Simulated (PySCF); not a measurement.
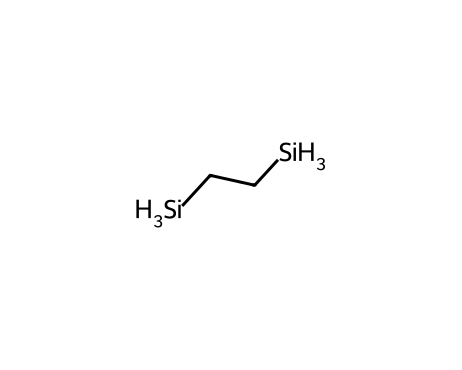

Source: calculation with PySCF.

2D structure.

### Give its SMILES.

[SiH3]CC[SiH3]

### What is the molecular formula?

C2H10Si2.

### An optimisation with GFN2-xTB gave a structure of which point group?

C2h. Other conformers may differ.

Cost: the PBE0/pcSseg-1 NMR shielding run behind this (14 atoms in its input) took 14 s of wall time on one thread (processor not recorded).
